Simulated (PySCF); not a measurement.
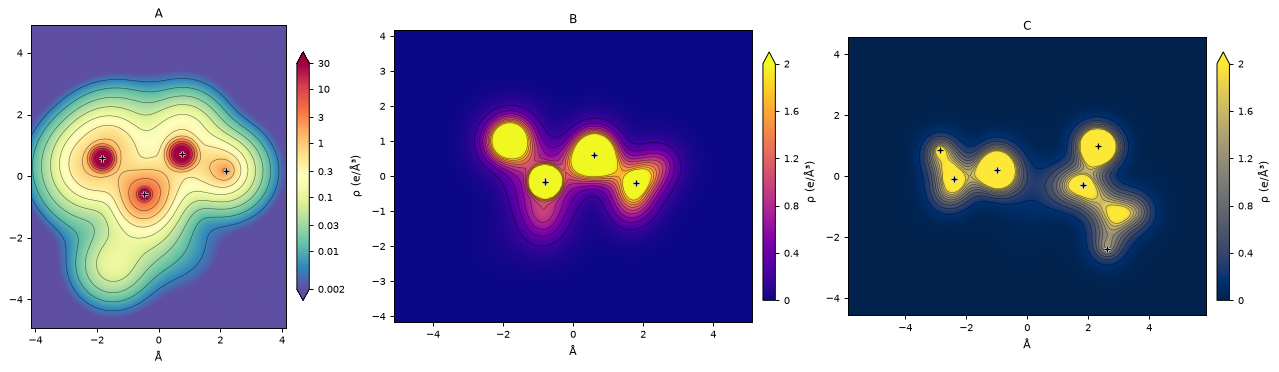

The electron density of 3 systems, each on a plane through atoms (crosses mark nuclei in the plane).

Method: PySCF, PBE0/pcSseg-1, SCF density, gas phase, non-relativistic.

System 1: H₇NPSi₂ (SMILES [SiH3]N([SiH3])[PH-]) (charge −1), the plane of atoms Si1, N2 and P4. Geometry: GFN2-xTB, normal-mode sample at 300 K.

```xyz
11

Si   -0.4462    1.5143   -0.1555
N     0.1895   -0.0602   -0.7002
Si   -0.1735   -1.5575   -0.0261
P     1.8819    0.3725   -0.2645
H    -1.9553    1.6107   -0.3323
H     0.1165    2.1993   -1.3766
H    -0.3540    2.0434    1.2645
H    -1.8485   -1.6666    0.1815
H     0.1756   -2.7782   -0.9021
H     0.5107   -1.7960    1.4187
H     1.7395    0.0092    1.1691
```

System 2: C₃H₉O₄P (SMILES COP(=O)(OC)OC), the plane of atoms P3, O5 and C6. Geometry: GFN2-xTB.

```tsv
atom	x (Å)	y (Å)	z (Å)
C	2.3191	-1.1228	0.0569
O	1.0087	-1.0376	-0.4796
P	0.0016	0.0039	0.1858
O	0.0610	0.1005	1.6471
O	-1.4054	-0.4358	-0.4216
C	-2.1290	-1.4502	0.2562
O	0.3163	1.3502	-0.6086
C	-0.2000	2.5605	-0.0785
H	2.9644	-0.3755	-0.4070
H	2.2956	-0.9617	1.1362
H	2.6894	-2.1232	-0.1664
H	-1.8053	-2.4349	-0.0842
H	-3.1821	-1.3029	0.0172
H	-1.9717	-1.3694	1.3333
H	-0.2014	2.5224	1.0123
H	0.4491	3.3637	-0.4264
H	-1.2173	2.7250	-0.4364
```

System 3: C₄H₁₁FOSi, the plane of atoms O2, C1 and H8. Geometry: GFN2-xTB, MD frame at 250 fs, 300 K.

```xyz
18

C     2.9228   -0.3752    0.6752
O     1.5111   -0.0924    0.6385
Si    0.2989   -1.0997    0.2557
C    -1.1299    0.0047   -0.4530
C    -2.0989   -0.6184   -1.4104
C    -0.5498    1.3320   -1.0596
F    -1.8694    0.4137    0.6607
H     3.2259    0.0016    1.6381
H     3.2958    0.2789   -0.1092
H     3.2163   -1.3633    0.4800
H    -0.2880   -1.9582    1.2825
H     0.7539   -2.0762   -0.8397
H    -1.6289   -1.0811   -2.3598
H    -2.7402    0.1878   -1.7935
H    -2.7173   -1.3372   -0.9021
H    -1.3000    1.8355   -1.5737
H     0.1148    1.0144   -1.8231
H    -0.0852    1.8895   -0.1946
```

Match each panel to its system.

Panel A is system 1, H₇NPSi₂: the plane holds Si, N, P and H. P–N (1.80 Å): ρ is about 1 e/Å³ halfway. Panel B is system 2, C₃H₉O₄P: the plane holds P, O and C. C–O (1.42 Å): ρ is about 2 e/Å³ halfway, with its minimum of 1.7 e/Å³ about 0.5 Å from C. Panel C is system 3, C₄H₁₁FOSi: the plane holds C, O, F and H. C–F (1.40 Å): ρ at the midpoint is about 2 e/Å³, with its minimum of 1.5 e/Å³ about 0.5 Å from C.

Timing: 3 timed runs behind this (PBE0/pcSseg-1 NMR shielding; inputs of 11 to 18 atoms) needed 12 to 46 s of wall time each, on one thread (processor not recorded).
